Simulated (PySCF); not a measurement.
NMR shielding calculation of C$_{4}$H$_{9}$F$_{3}$N$_{2}$

The run: NMR shielding calculation of C$_{4}$H$_{9}$F$_{3}$N$_{2}$, SMILES CNN(C)CC(F)(F)F. Method and program: GIAO PBE0/pcSseg-1 NMR shielding, non-relativistic, IEF-PCM acetonitrile (PySCF 2.14.0).

The geometry comes from this level: GFN2-xTB. It belongs to a series of runs on one base structure; here: solvent acetonitrile; PBE0/pcSseg-1; guess sap; conv 1e-07. Figures and captions count atoms from 1; the log counts them from 0 in places.

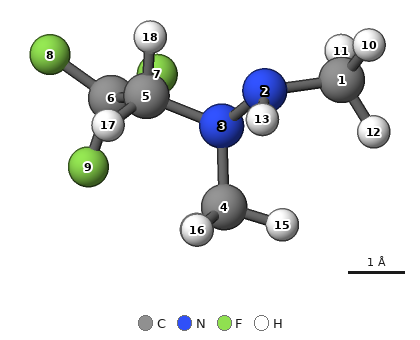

Figure 1. The input geometry (ball-and-stick view, seen at a tilt; atoms are numbered from 1 in the order of the input). Bond lengths as drawn: C–C 1.52 Å, C–F 1.33 to 1.34 Å, C–H 1.09 to 1.10 Å, C–N 1.45 Å, H–N 1.02 Å and N–N 1.41 Å.

### The input
```
{"job": {"kind": "nmr", "xc": "PBE0", "basis": "pcSseg-1", "solvent": "acetonitrile", "pop": false, "scf": {"guess": "sap", "conv": 1e-07}}, "charge": 0, "multiplicity": 1}
C     -2.344910     0.538021     0.252370
N     -1.199950     0.762056    -0.605829
N     -0.110189    -0.072770    -0.266711
C     -0.131280    -1.373625    -0.907268
C      1.130818     0.648787    -0.459940
C      2.209390     0.169006     0.502407
F      1.770211     0.030351     1.754894
F      3.234221     1.038989     0.543590
F      2.746532    -1.011050     0.150749
H     -3.079445     1.312266     0.039058
H     -2.009873     0.633786     1.282837
H     -2.818844    -0.444042     0.126769
H     -1.460879     0.656642    -1.589723
H      0.651951    -1.998864    -0.486882
H     -1.090433    -1.846444    -0.704135
H      0.011756    -1.303542    -1.997093
H      1.541878     0.566637    -1.480887
H      0.940287     1.700115    -0.232511
```

The first line tells a small driver script what to run in PySCF; the rest is the geometry in Å.

Machine: 1 CPU thread, shared host.

Launched with:
```bash
OMP_NUM_THREADS=1 python <driver script> task.json out
```

### The program's output
```
final grid: 149976 points
cycle   1  E = -524.2678914002  dE =  3.203e+01  |g| = 9.214e+00  |ddm| = 3.775e+01
cycle   2  E = -349.4934271876  dE =  1.748e+02  |g| = 2.403e+01  |ddm| = 4.153e+01
cycle   3  E = -482.5523665077  dE = -1.331e+02  |g| = 1.567e+01  |ddm| = 1.796e+01
cycle   4  E = -538.9502237365  dE = -5.640e+01  |g| = 8.550e+00  |ddm| = 1.160e+01
cycle   5  E = -557.3828701580  dE = -1.843e+01  |g| = 6.122e+00  |ddm| = 9.302e+00
cycle   6  E = -565.2610878542  dE = -7.878e+00  |g| = 2.469e+00  |ddm| = 9.143e+00
cycle   7  E = -566.1660069815  dE = -9.049e-01  |g| = 4.530e-01  |ddm| = 1.637e+00
cycle   8  E = -566.1742900599  dE = -8.283e-03  |g| = 3.736e-01  |ddm| = 4.064e-01
cycle   9  E = -566.2000962558  dE = -2.581e-02  |g| = 1.423e-01  |ddm| = 2.565e-01
cycle  10  E = -566.2033970471  dE = -3.301e-03  |g| = 4.901e-02  |ddm| = 1.337e-01
cycle  11  E = -566.2037447035  dE = -3.477e-04  |g| = 1.183e-02  |ddm| = 3.130e-02
cycle  12  E = -566.2037722467  dE = -2.754e-05  |g| = 2.370e-03  |ddm| = 8.105e-03
cycle  13  E = -566.2037733268  dE = -1.080e-06  |g| = 6.355e-04  |ddm| = 1.908e-03
cycle  14  E = -566.2037733926  dE = -6.578e-08  |g| = 1.911e-04  |ddm| = 4.862e-04
converged SCF energy = -566.2037733926

GIAO shielding tensors (ppm)
atom      isotropic    diamagn.    paramagn.     s11        s22        s33       span
  0 C      147.642     244.846     -97.204    122.090    135.254    185.581     63.491
  1 N      153.102     318.969    -165.867     84.718    124.217    250.371    165.654
  2 N      177.149     323.403    -146.254    128.599    147.374    255.474    126.874
  3 C      146.108     248.442    -102.334    117.204    135.519    185.602     68.398
  4 C      118.344     248.379    -130.035     91.849    107.153    156.028     64.179
  5 C       52.258     244.151    -191.893     47.765     51.249     57.759      9.994
  6 F      264.312     476.648    -212.336    178.939    273.188    340.810    161.871
  7 F      256.710     469.405    -212.694    168.543    253.511    348.077    179.534
  8 F      255.663     474.577    -218.914    171.929    255.188    339.872    167.943
  9 H       28.911      28.100       0.811     24.473     26.238     36.022     11.549
 10 H       29.094      30.212      -1.117     24.886     28.070     34.327      9.440
 11 H       28.618      29.684      -1.066     23.950     27.060     34.842     10.892
 12 H       29.349      33.417      -4.069     22.086     29.143     36.817     14.731
 13 H       28.917      31.406      -2.489     23.444     28.962     34.345     10.901
 14 H       28.654      31.498      -2.844     23.992     27.338     34.632     10.640
 15 H       29.705      30.819      -1.114     26.507     26.839     35.769      9.262
 16 H       28.335      29.681      -1.346     24.846     28.528     31.632      6.786
 17 H       27.987      30.324      -2.337     23.642     28.878     31.441      7.799
```

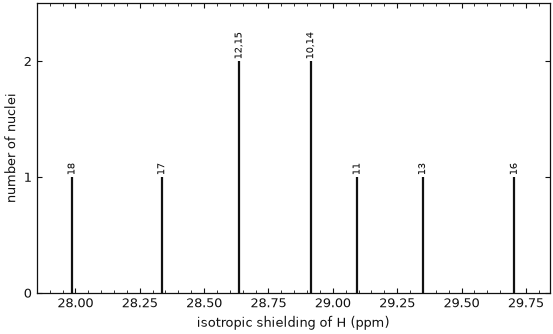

Figure 2. Isotropic shieldings of the hydrogen nuclei in this fixed geometry, labelled by atom number; shielding grows to the right, so chemical shift grows to the left. The least shielded is H18 (28.0 ppm), the most shielded H16 (29.7 ppm).

### Results in brief

| quantity | value |
| --- | --- |
| outcome | converged |
| total energy | −566.203773 hartree |
| HOMO | −6.78 eV |
| LUMO | 1.67 eV |
| dipole moment | 4.05 D |
| isotropic shielding, C | 52.3 to 147.6 ppm |
| isotropic shielding, N | 153.1 to 177.1 ppm |
| isotropic shielding, F | 255.7 to 264.3 ppm |
| isotropic shielding, H | 28.0 to 29.7 ppm |
| wall time | 43 s |
| peak memory | 0.98 GiB |

Settings chosen away from the usual ones: solvent acetonitrile; PBE0/pcSseg-1; guess sap; conv 1e-07.

Hardware used: one thread of Intel Xeon Platinum 8488C. The machine was shared with other jobs.
